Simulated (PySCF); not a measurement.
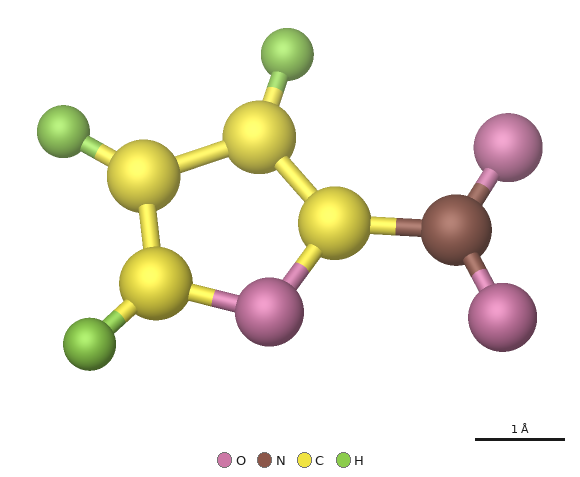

C4H3NO3, before the relaxation. The picture is a ball-and-stick view, seen at a tilt.

The start comes from GFN2-xTB. Its atoms were then displaced at random by about 0.01 Å.

Method: PBE0-D3(BJ)/def2-SVP geometry optimisation, gas phase in PySCF 2.14.0, density-fitted response routines.

```xyz
11

O     2.5961   -1.0961   -0.4865
N     2.0167   -0.1084   -0.0182
O     2.5547    0.8571    0.4687
C     0.6397   -0.0746   -0.0328
C    -0.2681    0.8736    0.4233
C    -1.5534    0.3810    0.1548
C    -1.3482   -0.8389   -0.4477
O    -0.0463   -1.1097   -0.5682
H    -0.0024    1.8109    0.9216
H    -2.4886    0.8432    0.3857
H    -2.0621   -1.5640   -0.8164
```

Where does the relaxation end?

Answer. After 10 geometry steps the energy has fallen by 12.2 kJ/mol. The atom that moves furthest after the best rigid fit is H11 (0.042 Å). By element the largest moves are H 0.042 Å, C 0.040 Å, O 0.029 Å, N 0.015 Å. Near-neighbour distances that change, for instance: N2–C4 1.377 → 1.431 Å, O1–N2 1.237 → 1.209 Å, C4–C5 1.390 → 1.365 Å, C5–C6 1.402 → 1.423 Å. Among the angles between lasting bonds that change: C5–C4–O8 108.7° → 112.0°, C6–C7–H11 130.1° → 133.2°, C4–C5–C6 107.2° → 104.7°.

History of the run:

```tsv
step	E − E(0), kJ/mol
0	0.00
1	-9.39
2	-8.00
3	-10.97
4	-8.88
5	-11.89
6	-12.08
7	-12.16
8	-12.17
9	-12.22
10	-12.24
```

Final geometry:

```xyz
11

O     2.5677   -1.0897   -0.4839
N     2.0311   -0.1111   -0.0187
O     2.5830    0.8570    0.4623
C     0.6005   -0.0687   -0.0260
C    -0.2574    0.8857    0.4406
C    -1.5552    0.3740    0.1607
C    -1.3599   -0.8365   -0.4475
O    -0.0495   -1.1073   -0.5614
H     0.0281    1.8191    0.9171
H    -2.5122    0.8412    0.3814
H    -2.0381   -1.5896   -0.8401
```

The PBE0-D3(BJ)/def2-SVP geometry optimisation behind this (11 atoms in its input) took 55 s of wall time on one thread of Arm Neoverse V2, with a peak memory of 0.49 GiB. The host was shared with other jobs.
